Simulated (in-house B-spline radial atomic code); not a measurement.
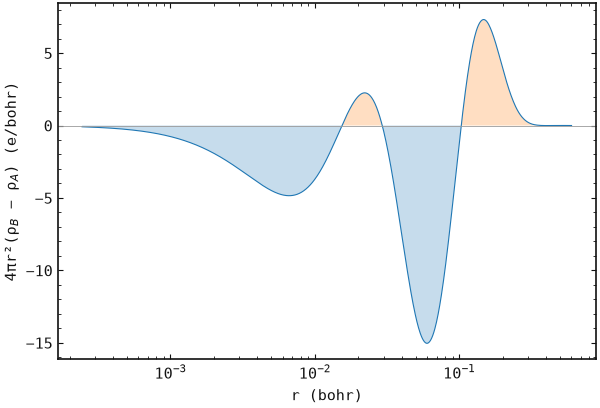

The Pb⁵⁸⁺ ion was computed in two configurations: [He] 2s1 2p6 3s2 3p6 3d7 (open shells shared over both j by 2j + 1); [Ne] 3s2 3p5 3d7 (3p1/2: 1, 3p3/2: 4, 3d3/2: 2.8, 3d5/2: 4.2). Method: Dirac-Hartree-Fock, average of configuration, Fermi nucleus, basis-set limit; computed with an in-house B-spline radial code.

The plot shows the radial density of run B less that of run A; on the logarithmic r axis, areas aren't charges.

Assign A and B and describe the change of the density.

A is [Ne] 3s2 3p5 3d7 (3p1/2: 1, 3p3/2: 4, 3d3/2: 2.8, 3d5/2: 4.2); B is [He] 2s1 2p6 3s2 3p6 3d7 (open shells shared over both j by 2j + 1). B holds 0.71 electrons more than A where the difference is positive (most at r = 0.15 bohr) and 0.71 electrons fewer where it is negative (most at r = 0.060 bohr), with no net change. The energy of B less that of A is 12.66 keV.

Of two timed runs behind this, the shorter needed 0.32 s of wall time and the longer 0.36 s, on one thread (processor not recorded).
